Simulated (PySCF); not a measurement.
```json
{"atom": "C", "x (Å)": "3.6824", "y (Å)": "-0.3669", "z (Å)": "1.6945"}
{"atom": "C", "x (Å)": "3.7513", "y (Å)": "-0.2456", "z (Å)": "0.3724"}
{"atom": "C", "x (Å)": "2.6184", "y (Å)": "-0.1079", "z (Å)": "-0.4561"}
{"atom": "C", "x (Å)": "1.6577", "y (Å)": "0.0025", "z (Å)": "-1.1842"}
{"atom": "Si", "x (Å)": "0.1457", "y (Å)": "0.1746", "z (Å)": "-2.2468"}
{"atom": "B", "x (Å)": "-1.3830", "y (Å)": "0.6922", "z (Å)": "-1.1298"}
{"atom": "C", "x (Å)": "-1.8601", "y (Å)": "-0.2232", "z (Å)": "0.0108"}
{"atom": "C", "x (Å)": "-2.3521", "y (Å)": "0.3964", "z (Å)": "1.3165"}
{"atom": "C", "x (Å)": "-3.3300", "y (Å)": "-0.2497", "z (Å)": "0.4172"}
{"atom": "H", "x (Å)": "2.7371", "y (Å)": "-0.3628", "z (Å)": "2.2120"}
{"atom": "H", "x (Å)": "4.5665", "y (Å)": "-0.4742", "z (Å)": "2.2996"}
{"atom": "H", "x (Å)": "4.7067", "y (Å)": "-0.2494", "z (Å)": "-0.1397"}
{"atom": "H", "x (Å)": "0.5550", "y (Å)": "1.1016", "z (Å)": "-3.3216"}
{"atom": "H", "x (Å)": "0.0065", "y (Å)": "-1.1453", "z (Å)": "-2.9012"}
{"atom": "H", "x (Å)": "-1.9642", "y (Å)": "1.7026", "z (Å)": "-1.2875"}
{"atom": "H", "x (Å)": "-1.3607", "y (Å)": "-1.1772", "z (Å)": "0.1584"}
{"atom": "H", "x (Å)": "-2.3526", "y (Å)": "1.4735", "z (Å)": "1.3902"}
{"atom": "H", "x (Å)": "-2.0703", "y (Å)": "-0.1027", "z (Å)": "2.2314"}
{"atom": "H", "x (Å)": "-3.7464", "y (Å)": "-1.2066", "z (Å)": "0.6954"}
{"atom": "H", "x (Å)": "-4.0131", "y (Å)": "0.3785", "z (Å)": "-0.1345"}
```

Geometry: GFN2-xTB.

All numbers below come from PBE0/pcSseg-1, SCF density, gas phase, non-relativistic (PySCF 2.14.0).

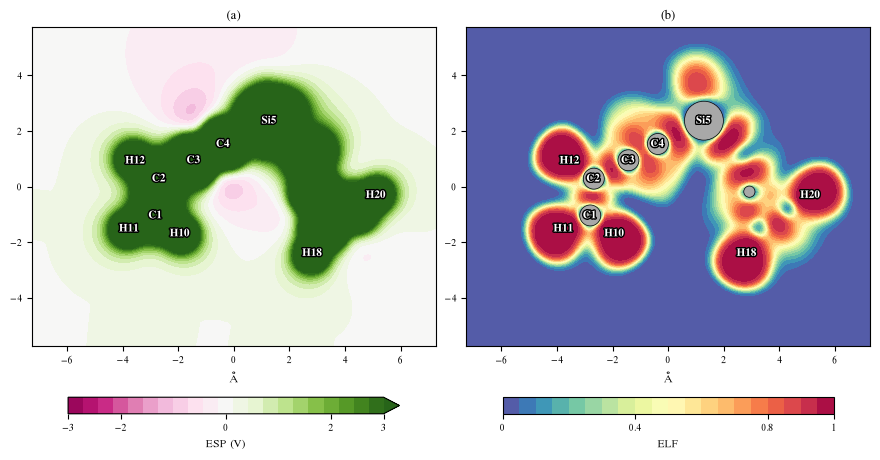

C₇H₁₁BSi (SMILES C=CC#C[SiH2]BC1CC1). (a) molecular electrostatic potential; (b) electron localisation function on the plane of atoms C3, C2 and H12. Grey discs cover the atomic cores in the ELF map.

Question: Read the bonding off the picture.

Answer: The section cuts through C, Si and H sites. C–C (1.21 Å): the ELF peaks at about 0.85 between the atoms; a multiple bond. C–Si (1.86 Å): the ELF peaks at about 0.95 between the atoms; localised, covalent bonding. C–H (1.08 Å): the ELF climbs to about 1 towards the hydrogen, as it does in any bond to H: an ordinary covalent bond to hydrogen. C–C (1.33 Å): the ELF peaks at about 0.95 between the atoms (a multiple bond). Outside the dense part of the molecule the potential is most negative (−1.1 V) near C4.

Run time: the PBE0/pcSseg-1 NMR shielding run behind this (20 atoms in its input) took 60 s (wall time) on one thread of Arm Neoverse V1, with a peak memory of 1 GiB. The host was shared with other jobs, which can slow a run.
